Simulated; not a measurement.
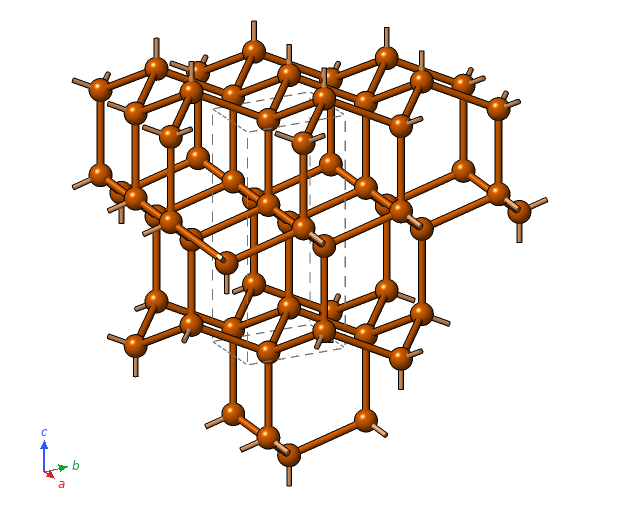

A cut-out of a periodic net derived from a crystal structure. Nodes are coloured by topological kind. Short stubs are edges that leave the cut-out.

> Classify the net: periodicity, connectivity, name.

A uninodal 4-connected, three-periodic net. It is the lon net, known from lonsdaleite, wurtzite and tridymite.

> Give point symbol and coordination sequence.

6⁶, sequence 4, 12, 25, 44, 67.

Where the net comes from. The compound is TcTe (space group P6_3mc, No. 186), taken as the input geometry of an electronic-structure calculation (not necessarily at equilibrium); the starting structure was generated, so it need not be a known form of this composition. Bonds are taken as Tc–Te below 2.9 Å; no other contact counts. The graph is simplified in the usual way: terminal and isolated atoms are pruned, two-connected atoms become edges. Tc and Te are 4-connected nodes.

Timing: the calculation behind this (4 atoms in its input, 3 SCF iterations) was stopped at its time limit after 61 s of wall time on 4 threads of Arm Neoverse N1, with a peak memory of 1.5 GiB. The host was shared, so the time is rough. The program was a development build.
